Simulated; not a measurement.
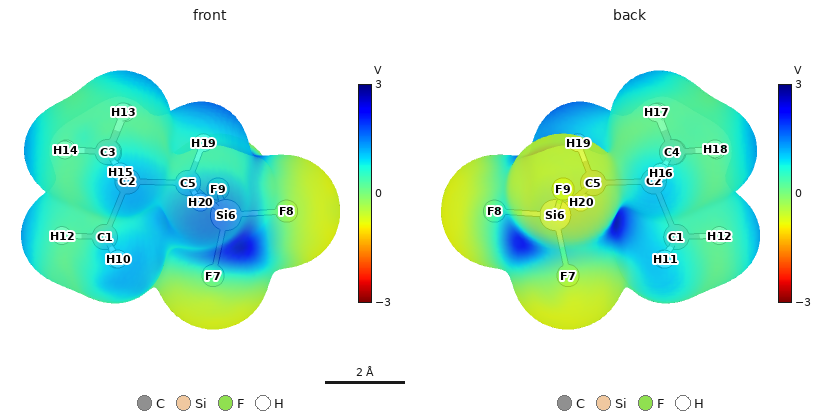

Figure 1: C$_{5}$H$_{11}$F$_{3}$Si (SMILES CC(C)(C)C[Si](F)(F)F). The electrostatic potential painted on the density surface at 0.004 e/bohr³, seen from the front and from behind; the colour scale runs from red (negative) to blue (positive).

Geometry: PBE0-D4/def2-TZVP.

The calculation used RKS PBE0-D4/def2-TZVPP.

```xyz
20

C     0.1494   -1.0543   -1.2305
C     0.3929   -0.3584    0.1061
C     1.8685   -0.4954    0.4766
C    -0.4553   -1.0174    1.1906
C     0.0683    1.1440    0.0018
Si   -1.6315    1.7014   -0.4216
F    -2.1339    1.1959   -1.8329
F    -1.6685    3.2813   -0.4688
F    -2.7258    1.2557    0.6288
H     0.7317   -0.5885   -2.0304
H    -0.9027   -1.0228   -1.5225
H     0.4459   -2.1045   -1.1695
H     2.0807   -0.0122    1.4343
H     2.1492   -1.5485    0.5620
H     2.5092   -0.0372   -0.2818
H    -1.5209   -0.9866    0.9518
H    -0.3156   -0.5238    2.1563
H    -0.1717   -2.0664    1.3073
H     0.3119    1.6375    0.9518
H     0.7266    1.6097   -0.7431
```

Q: Which sites attract a positive test charge, and which a negative one?

A: A positive charge is drawn to the negative regions and a negative charge to the positive ones. The most negative region (about −0.8 V) lies over F7, F8 and F9, the most positive (about +2.5 V) over Si6.

Time and hardware: the PBE0-D4/def2-TZVPP single point behind this (20 atoms in its input) took 2.7 s of wall time on one NVIDIA H100 GPU, with 4 threads of AMD EPYC 7R13. Launch command: `dft run in.yaml --threads 4 --pin off --events-out ev --progress --plain --max-ram 41984MiB --backend cuda --devices 0, --max-vram 37GiB`. The host and GPU were shared, and the program was a development build.
